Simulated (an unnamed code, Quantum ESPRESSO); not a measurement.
**From response functions to U, by hand: MnI2 monolayer**

What arithmetic lies between the response of the shell of MnI2 monolayer and its U?

Calculated with the unnamed code; PBE, U by linear response; plane waves, U on orthogonalised atomic orbitals unless named otherwise, collinear spin, no spin–orbit coupling.

**1. The starting structure**

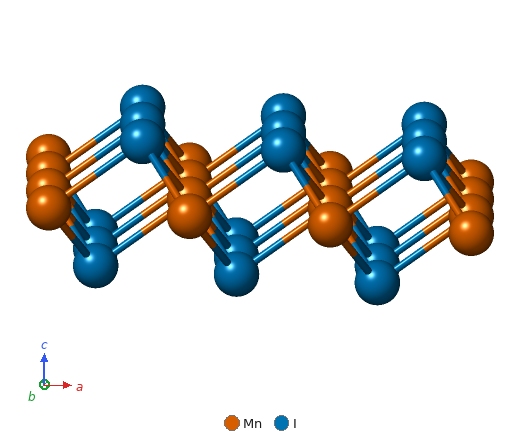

The cell as given, nearly edge on (manganese orange, iodine blue). 3×3×1 cells are drawn. Some periodic images of atoms are drawn too.

The cell holds 3 atoms: 1 Mn and 2 I. Its edges and angles: a = 4.160 Å, b = 4.160 Å, c = 18.410 Å, α = 90.0°, β = 90.0°, γ = 120.0°. It derives from MnI2. one layer cut from the bulk crystal, unrelaxed, 15 A of vacuum. Vacuum lies along c.

Structure file:

```cif
data_structure
_symmetry_space_group_name_H-M 'P 1'
_symmetry_Int_Tables_number 1
_cell_length_a 4.1600
_cell_length_b 4.1600
_cell_length_c 18.4100
_cell_angle_alpha 90.000
_cell_angle_beta 90.000
_cell_angle_gamma 120.000
_cell_volume 275.91
loop_
_atom_site_label
_atom_site_type_symbol
_atom_site_fract_x
_atom_site_fract_y
_atom_site_fract_z
_atom_site_occupancy
Mn1 Mn 0.00000 0.00000 0.50000 1
I2 I 0.66667 0.33333 0.59261 1
I3 I 0.33333 0.66667 0.40739 1
```

**2. The response run**

input.yaml reads:

```yaml
crystal:
  lattice:
    - [4.160000185, 0.0, 0.0]
    - [-2.080000092, 3.60266584, 0.0]
    - [0.0, 0.0, 18.41]
  atoms:
    - { symbol: Mn, position: [0.0, 0.0, 0.5], spin: 5.1 }
    - { symbol: I, position: [0.666666667, 0.333333333, 0.592613] }
    - { symbol: I, position: [0.333333333, 0.666666667, 0.407387] }
magnetization:
  spin_polarized: true
kpoints:
  mp_grid: { grid: [6, 6, 1] }
hamiltonian:
  xc: pbe
  hubbard:
    sites: [{ species: Mn, l: d, u_eff: linear-response }]
    projectors: ortho-atomic
    lr: { qmesh: [2, 2, 1] }
  pseudopotentials: { kind: nc, accuracy: standard }
scf:
  occupations: { method: fermi_dirac, width: 0.05 }
output:
  eigenvalues: true
basis:
  ecutwfc: 1142.88
```

On the command line:

```bash
$ dft run input.yaml --threads 4 --pin off --max-ram 8192MiB --backend cpu --events-out ev --progress --plain --runs-dir out
```

Numbers of over 12 decimals in the logs are rounded to 6 here.

Log:

```text
Warning: basis.ecutwfc = 1142.88 eV is below the records' recommended 1306.14654 eV, and the density's cutoff is lower with it unless basis.ecutrho_ratio is high enough to keep the records' density cutoff: compare with a run at a higher cutoff
Engine: dft, aarch64-unknown-linux-gnu
Pseudopotentials: kind: nc
[...]
k-point 1 ↑: bands = [... 11 lower, -5.2912, -3.4614, -3.1249, -2.8397, -2.8193, -2.1199, 1.9216, 2.9581, ... 3 higher]
  k-point 2 ↑: bands = [... 11 lower, -5.4974, -4.7061, -3.8038, -3.3922, -2.7152, -2.2479, 1.3536, 2.9944, ... 3 higher]
  k-point 6 ↓: bands = [... 11 lower, -3.4773, 1.2639, 1.4127, 1.4127, 1.5315, 1.5315, 2.7259, 4.3552, ... 3 higher]
Occupation matrices written to <dir>
[key lines of the parts left out:]
SCF converged after 11 iterations
Magnetization: 5.0000 μB (17.0000 up, 12.0000 down)
Free energy (F): -3668.888297 eV
Fermi energy:    -0.682150 eV
```

Run time: 72 s. Hardware: 4 threads of Arm Neoverse V1, shared host; peak memory 2.2 GiB; 4.6 min of CPU time.

The cell holds one Mn shell, so at each wavevector the bare response χ₀ and the screened one χ are single numbers (electrons per eV of shift):

| q (fractions) | weight | χ₀ | χ |
| --- | --- | --- | --- |
| 0 0 0 | 0.25 | -0.1549 | -0.1025 |
| 0 -0.5 0 | 0.75 | -0.1607 | -0.1019 |

**3. U from the wavevectors**

In the supercell that the mesh stands for, the matrices χ₀ and χ are diagonal in q. The on-site element of χ₀⁻¹ − χ⁻¹ is then the weighted mean of 1/χ₀(q) − 1/χ(q):

| q | 1/χ₀ | 1/χ | difference (eV) | × weight |
| --- | --- | --- | --- | --- |
| 0 0 0 | -6.456 | -9.756 | 3.300 | 0.825 |
| 0 -0.5 0 | -6.223 | -9.814 | 3.591 | 2.693 |

The sum is U = 3.52 eV.

**4. Results**

- U by hand: 3.52 eV
- the program's plain matrix element: 3.52 eV
- the U that it reports: 3.52 eV

In words: The hand sum gives 3.52 eV against the program's plain element of 3.52 eV. The point q = 0 alone, where all images are shifted together, would give 3.30 eV. Inverting the averaged responses instead, 1/⟨χ₀⟩ − 1/⟨χ⟩ = 3.52 eV, leaves out how a shift on one site moves its neighbours. U belongs to the state on which the response was measured and to the projectors (ortho-atomic); the state printed in the log is the closing SCF at the computed U.

[Logs and program files are shortened in this print: banners, set-up blocks, solver, clock and traceback lines can be left out without a mark of their own.]

[Logs are printed without paths, hosts, clocks, repeated set-up lines and the standing remarks that a program may print on its own settings, such as how far it seeks lower states.]

[Hosts, paths, dates, database ids (printed as entryN), source tags and the programs' standing remarks are cut or masked in the printed files.]

[Where a cell is said to come from a database of computed structures, the database is the Materials Project.]

[This study's Quantum ESPRESSO runs used version 7.5.]
